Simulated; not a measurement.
# BSiH₆F: geometry relaxation (part 1 of 2)

BSiH₆F, computed with RKS PBE0-D4/def2-SVP.

The input holds or restrains some coordinates. It belongs to a series of runs on one base structure; here: pulled along the bonds that form and break, towards end B. Figures and captions count atoms from 1; the log counts them from 0 in places.

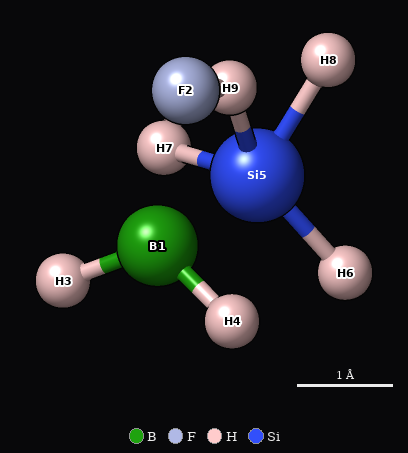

Figure 1. The input geometry (ball-and-stick view, seen at an oblique angle; atoms are numbered from 1 in the order of the input). Bond lengths as drawn: B–H 1.19 Å, F–H 1.07 Å and H–Si 1.44 to 1.46 Å.

Input:
```yaml
crystal:
  periodic: [false, false, false]
  atoms:
    - { symbol: B, position_ang: [0.0, 0.0, 0.0] }
    - { symbol: F, position_ang: [0.0, 0.0, 1.67] }
    - { symbol: H, position_ang: [1.0305, 0.0, -0.595] }
    - { symbol: H, position_ang: [-1.0305, 0.0, -0.595] }
    - { symbol: Si, position_ang: [0.094, -2.1331, 0.7095] }
    - { symbol: H, position_ang: [-0.6959, -2.9783, -0.1812] }
    - { symbol: H, position_ang: [1.4817, -2.5871, 0.7061] }
    - { symbol: H, position_ang: [-0.4425, -2.2202, 2.0645] }
    - { symbol: H, position_ang: [0.047, -1.0657, 1.6785] }
basis:
  gaussian: { orbitals: def2-SVP }
hamiltonian:
  xc: pbe0
  dispersion: d4
relax:
  f_tol: 0.15
  max_steps: 25
  restrain:
    - { distance: [0, 4], at: 1.95, k: 30.0 }
    - { distance: [8, 1], at: 0.92, k: 30.0 }
    - { distance: [0, 1], at: 2.52, k: 30.0 }
    - { distance: [8, 4], at: 2.66, k: 30.0 }
output:
  orbitals: {}
```

Launch command:
```bash
dft run input.yaml --threads 1 --pin off --max-ram 2048MiB --backend cpu --events-out ev --progress --plain --runs-dir out
```

Output:
```
The last accepted step is kept in [file] (removed where the run ends without a failure and the disk answers)
Engine: dft, x86_64-unknown-linux-gnu
Functional definition: PBE0
  parameter a = 0.25
  parameter kappa = 0.804
  parameter beta = 0.06672455060314922
  exchange = (1 - a)*pbe_x(kappa = kappa, mu = beta*pi^2/3) + a*exact_x
  correlation = pbe_c(beta = beta)
806 factors; integrals over basis functions are off by at most 3.9e-4 eV
mean field evaluation 1: about -11350.7147 eV, gradient 1.9e1 eV
mean field evaluation 2: about -11350.9384 eV, gradient 1.8e1 eV
mean field evaluation 4: about -11351.7643 eV, gradient 1.3e0 eV
mean field evaluation 8: about -11351.7882 eV, gradient 1.4e-2 eV
mean field -11351.78817129 eV, -417.1705207764 hartree, gradient 2.8e-5 eV, S^2 0.000000; 0 other end points of the search recorded, 0 dependent functions left out
the calculation of the forces begins
reference -11351.78819556 eV, -417.1705216683 hartree; 17, 17 occupied and 59, 59 virtual orbitals, 806 factors
relax step   1: F+E_penalty+E_count = -11351.89708769 eV  Δ(F+E_penalty+E_count) = +0.000e0 eV  max|allowed force component| = 6.724e0 eV/Å  E_restraint = 34.74861392 eV  max|allowed force component, restraints' pulls added| = 3.461e1 eV/Å  Δτ_max = 0.0000 Å  (24 SCF iters, accepted)
  distance B 0 - Si 4 = 2.2500 Å
  distance H 8 - F 1 = 1.0668 Å
  distance B 0 - F 1 = 1.6700 Å
  distance H 8 - Si 4 = 1.4424 Å
these checks for a lower state are left out or cut short: starts, cluster_reference, orbital_swaps, neighbouring_geometries, increment
806 factors; integrals over basis functions are off by at most 5.7e-4 eV
mean field evaluation 16: about -11352.6788 eV, gradient 1.7e1 eV
mean field -11353.44117251 eV, -417.2312674508 hartree, gradient 1.9e-5 eV, S^2 0.000000; 0 other end points of the search recorded, 0 dependent functions left out
[... from here on the field's lines of each further geometry are left out, up to the last ...]
relax step   2: F+E_penalty+E_count = -11353.54910854 eV  Δ(F+E_penalty+E_count) = -1.652e0 eV  max|allowed force component| = 3.967e0 eV/Å  E_restraint = 18.20725383 eV  max|allowed force component, restraints' pulls added| = 2.132e1 eV/Å  Δτ_max = 0.1948 Å  (31 SCF iters, accepted)
relax step   3: F+E_penalty+E_count = -11353.91218971 eV  Δ(F+E_penalty+E_count) = -3.631e-1 eV  max|allowed force component| = 3.429e0 eV/Å  E_restraint = 7.39744443 eV  max|allowed force component, restraints' pulls added| = 1.311e1 eV/Å  Δτ_max = 0.1947 Å  (26 SCF iters, accepted)
relax step   4: F+E_penalty+E_count = -11354.23195127 eV  Δ(F+E_penalty+E_count) = -3.198e-1 eV  max|allowed force component| = 3.594e0 eV/Å  E_restraint = 1.73856153 eV  max|allowed force component, restraints' pulls added| = 7.145e0 eV/Å  Δτ_max = 0.1966 Å  (28 SCF iters, accepted)
relax step   5: F+E_penalty+E_count = -11354.58671159 eV  Δ(F+E_penalty+E_count) = -3.548e-1 eV  max|allowed force component| = 2.754e0 eV/Å  E_restraint = 0.15845379 eV  max|allowed force component, restraints' pulls added| = 2.674e0 eV/Å  Δτ_max = 0.1947 Å  (27 SCF iters, accepted)
relax step   6: F+E_penalty+E_count = -11354.87608119 eV  Δ(F+E_penalty+E_count) = -2.894e-1 eV  max|allowed force component| = 1.488e0 eV/Å  E_restraint = 0.03531707 eV  max|allowed force component, restraints' pulls added| = 2.590e0 eV/Å  Δτ_max = 0.1934 Å  (26 SCF iters, accepted)
relax step   7: F+E_penalty+E_count = -11354.89706961 eV  Δ(F+E_penalty+E_count) = -2.099e-2 eV  max|allowed force component| = 8.145e-1 eV/Å  E_restraint = 0.00990011 eV  max|allowed force component, restraints' pulls added| = 2.679e-1 eV/Å  Δτ_max = 0.2000 Å  (26 SCF iters, accepted)
relax step   8: F+E_penalty+E_count = -11354.92477119 eV  Δ(F+E_penalty+E_count) = -2.770e-2 eV  max|allowed force component| = 6.111e-1 eV/Å  E_restraint = 0.00891271 eV  max|allowed force component, restraints' pulls added| = 1.520e-1 eV/Å  Δτ_max = 0.2000 Å  (26 SCF iters, accepted)
relax step   9: F+E_penalty+E_count = -11354.92868755 eV  Δ(F+E_penalty+E_count) = -3.916e-3 eV  max|allowed force component| = 7.826e-1 eV/Å  E_restraint = 0.00902396 eV  max|allowed force component, restraints' pulls added| = 3.833e-1 eV/Å  Δτ_max = 0.0804 Å  (26 SCF iters, accepted)
the calculation of the forces begins
reference -11354.82799713 eV, -417.2822323158 hartree; 17, 17 occupied and 59, 59 virtual orbitals, 806 factors
relax step  10: F+E_penalty+E_count = -11354.93166319 eV  Δ(F+E_penalty+E_count) = -2.976e-3 eV  max|allowed force component| = 6.823e-1 eV/Å  E_restraint = 0.00855397 eV  max|allowed force component, restraints' pulls added| = 1.216e-1 eV/Å  Δτ_max = 0.0272 Å  (28 SCF iters, accepted)
```

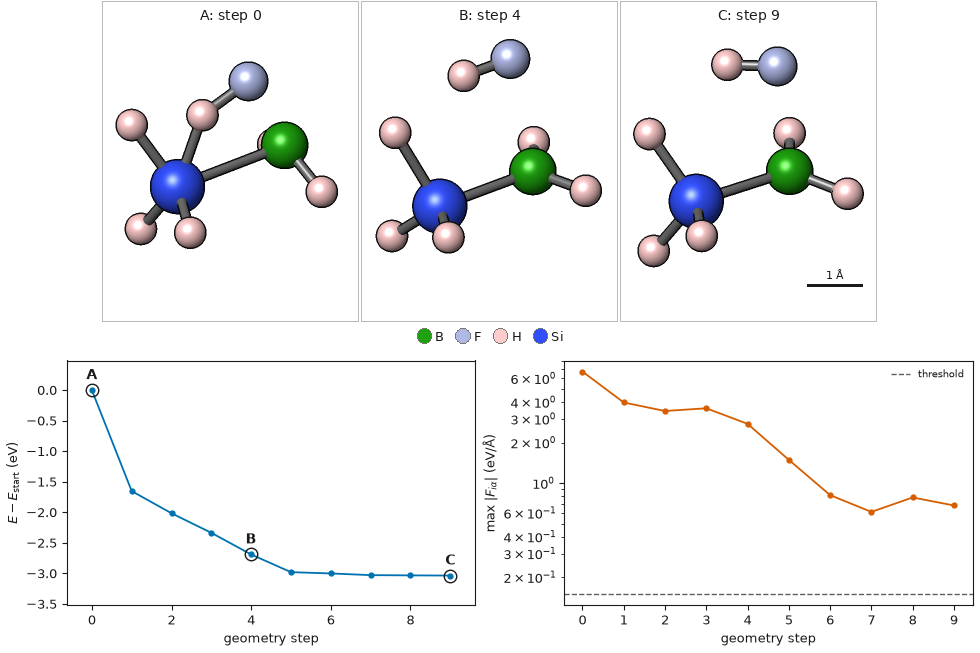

Figure 2. Frames of the restrained relaxation (ball-and-stick view, seen at a tilt) above the curves, on which the letters mark them (the first geometry is step 0 here and step 1 in the log).

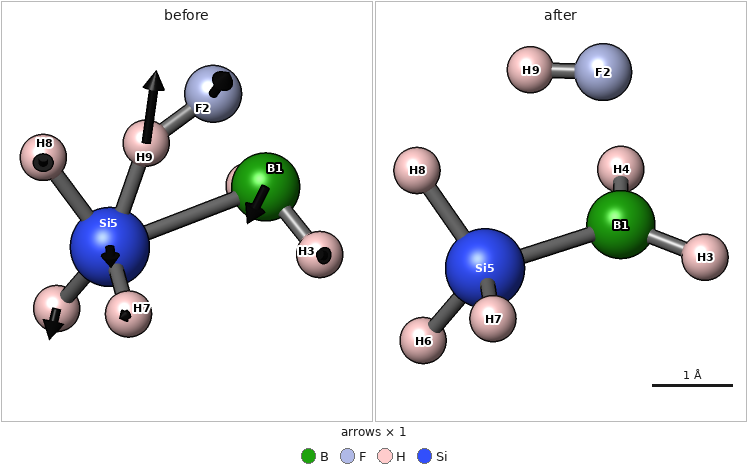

Figure 3. Before (left) and after (right) the restrained relaxation, at one scale (ball-and-stick view, seen at a tilt). The black arrows give the displacements, at true length. H9 moves most after the best rigid fit: 0.95 Å. Largest moves by element: H 0.95 Å, F 0.59 Å, B 0.55 Å, Si 0.30 Å. Among the contacts that change: Si5–H9 1.442 → 2.661 Å, B1–Si5 2.250 → 1.972 Å, F2–H9 1.067 → 0.928 Å, Si5–H8 1.460 → 1.516 Å. Bonds break: Si5–H9 (1.44 → 2.66 Å). Among the angles that change: H3–B1–Si5 97.0° → 122.5°, H4–B1–Si5 101.2° → 119.5°, B1–Si5–H7 109.5° → 115.3°. The energy falls by 3.035 eV in 9 geometry steps. The largest force component goes from 6.7 to 0.68 eV/Å. (Atoms are counted from 1 in the order of the input.)

```
  distance B 0 - Si 4 = 1.9716 Å
  distance H 8 - F 1 = 0.9276 Å
  distance B 0 - F 1 = 2.5133 Å
  distance H 8 - Si 4 = 2.6606 Å
806 factors; integrals over basis functions are off by at most 5.3e-4 eV
mean field -11354.82797230 eV, -417.2822314032 hartree, gradient 7.8e-6 eV, S^2 0.000000; 1 other end points of the search recorded, 0 dependent functions left out
the calculation of the forces begins
reference -11354.82799713 eV, -417.2822323158 hartree; 17, 17 occupied and 59, 59 virtual orbitals, 806 factors
Total energy: -11354.93168803 eV, -417.2860428858 hartree
Atom 0 at    -0.002831    -0.439645    -0.315356 Å, force    -0.018503     0.682330    -0.077641 eV/Å
Atom 1 at     0.348365     0.244842     2.077294 Å, force     0.017225    -0.000664    -0.225081 eV/Å
Atom 2 at     0.951508     0.131535    -0.785068 Å, force    -0.022012    -0.008928     0.006668 eV/Å
Atom 3 at    -1.083799     0.095624    -0.408811 Å, force     0.024725    -0.022011     0.010605 eV/Å
Atom 4 at     0.117329    -2.257999     0.437215 Å, force     0.055205    -0.607329     0.297374 eV/Å
Atom 5 at    -0.547204    -3.282615    -0.432516 Å, force     0.000086     0.011001    -0.000858 eV/Å
Atom 6 at     1.502336    -2.729451     0.750342 Å, force    -0.020496    -0.002676    -0.005458 eV/Å
Atom 7 at    -0.640223    -2.279912     1.749650 Å, force     0.011755     0.003785    -0.039502 eV/Å
Atom 8 at    -0.161181    -0.466778     2.384651 Å, force    -0.047986    -0.055509     0.033893 eV/Å
Dipole moment:    -0.147986    -0.123348     0.107186 e Å
```

Trajectory as extended XYZ (Å, eV, eV/Å), 10 frames, from step=1 to step=10:
```
9
Properties=species:S:1:pos:R:3:forces:R:3 step=1 energy=-11351.89709
B     0.0000    0.0000    0.0000    0.0857  -4.3155   0.4543
F     0.0000    0.0000    1.6700    0.2064   4.1076   1.0319
H     1.0305    0.0000   -0.5950    0.6309   1.1138   0.4348
H    -1.0305    0.0000   -0.5950   -0.6473   1.0102   0.4883
Si    0.0940   -2.1331    0.7095    0.8038  -3.7758  -6.7244
H    -0.6959   -2.9783   -0.1812   -0.5108  -0.7098   0.0324
H     1.4817   -2.5871    0.7061    0.5835  -0.5162   0.3573
H    -0.4425   -2.2202    2.0645   -0.1264  -0.0918   1.1389
H     0.0470   -1.0657    1.6785   -1.0258   3.1774   2.7864
9
Properties=species:S:1:pos:R:3:forces:R:3 step=2 energy=-11353.54911
B     0.0027   -0.1063   -0.0864    0.0307  -3.9674   1.0226
F     0.0013    0.0527    1.8061    0.2726   1.7086  -0.2904
H     1.0443    0.0101   -0.5997    0.9635   1.2387   0.0639
H    -1.0434    0.0090   -0.5987   -0.9004   1.0553   0.1738
Si    0.1016   -2.2015    0.5650    0.7708   1.9453  -0.1099
H    -0.7123   -3.0012   -0.1980   -1.5319  -2.0366  -1.2929
H     1.4914   -2.5963    0.7052    0.7203  -0.6302   0.0464
H    -0.4338   -2.2208    2.0463    0.3096  -0.0687  -0.6380
H     0.0325   -0.9301    1.8176   -0.6351   0.7550   1.0245
9
Properties=species:S:1:pos:R:3:forces:R:3 step=3 energy=-11353.91219
B     0.0055   -0.2248   -0.1889   -0.0152  -3.0163   0.8841
F     0.0039    0.0932    1.9270    0.1866   3.3738  -0.6178
H     1.0582    0.0254   -0.6029    0.9789   1.2289  -0.1826
H    -1.0558    0.0215   -0.6001   -0.8571   0.9703  -0.0386
Si    0.1153   -2.2336    0.4410    1.0720   3.4295   2.9848
H    -0.7346   -3.0307   -0.2198   -2.1166  -2.7092  -1.8354
H     1.4995   -2.6031    0.7033    0.6446  -0.6627  -0.2145
H    -0.4275   -2.2210    2.0265    0.4262  -0.1564  -1.5885
H     0.0198   -0.8114    1.9714   -0.3194  -2.4581   0.6084
```

The PBE0-D4/def2-SVP relaxation behind this (9 atoms in its input) took 20 s on one thread of Intel Xeon Platinum 8488C (Sapphire Rapids), with a peak memory of 0.16 GiB. The host was shared, and the program was a development build.
